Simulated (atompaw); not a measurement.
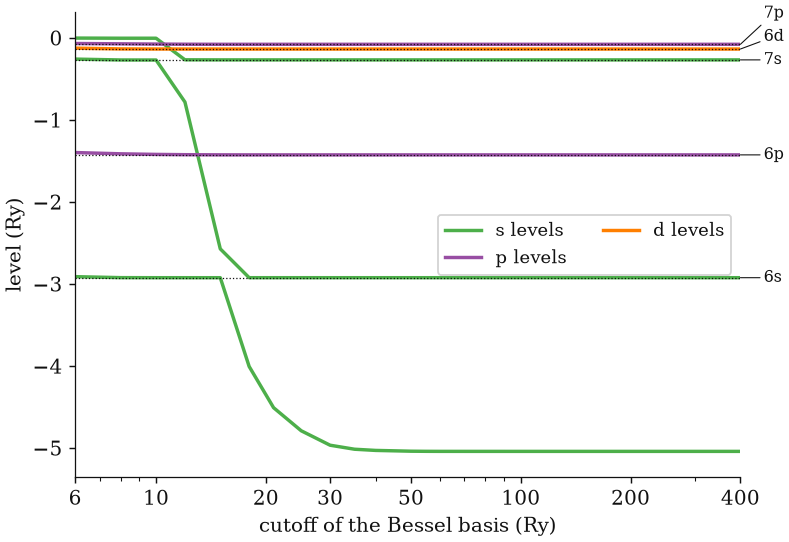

The pseudo-atom Hamiltonian at the reference potential is diagonalised in spherical Bessel functions (20 bohr box) up to the cutoff. Curves: the lowest levels of each channel that holds a bound state. Dotted lines: the all-electron valence levels.

| Quantity | Value |
| --- | --- |
| Element | Ac (Z = 89) |
| Generator | atompaw 4.2.0.5 |
| Type | PAW |
| Functional | PBE |
| Relativity | scalar-relativistic |
| Frozen core | [Xe] 4f14 5d10 |
| Valence charge | 11 |
| Reference configuration | 6s2 6p6 6d2 7s1 7p0 |
| Partial waves | 6s (bound): rc 2.60 bohr; 7s (bound): rc 2.75 bohr; 6p (bound): rc 2.20 bohr; 7p (bound, empty): rc 2.90 bohr; 6d (bound): rc 3.00 bohr; 6d channel at 2.4 Ry: rc 3.00 bohr; 5f channel at 0.4 Ry: rc 3.00 bohr |
| Local potential | vpsmatchnc scheme with l = 4 at 0 Ry, radius 2.80 bohr |
| Core correction | smooth core density matched at 2.32 bohr |
| Augmentation charge | besselshape compensation charge, radius 2.95 bohr; PAW radius 3.00 bohr; waves and projectors: custom rrkj vanderbiltortho |

**Does every curve settle on an all-electron level?**

Ghost state below the valence levels: s at -68.6 eV. A ghost is a curve that settles on no dotted line: a bound state with no counterpart among the valence levels. In Ry: s -5.04.

**Read the all-electron valence levels.**

6s: -2.92 Ry; 7s: -0.27 Ry; 6p: -1.43 Ry; 7p: -0.08 Ry; 6d: -0.14 Ry.

**From which cutoff on does the ghost show?**

The lowest s curve lies clearly below the lowest valence level of its channel from about 18 Ry on and ends at -5.04 Ry.

Timing: the atompaw run behind this took 24 s (wall time) on one thread (processor not recorded).
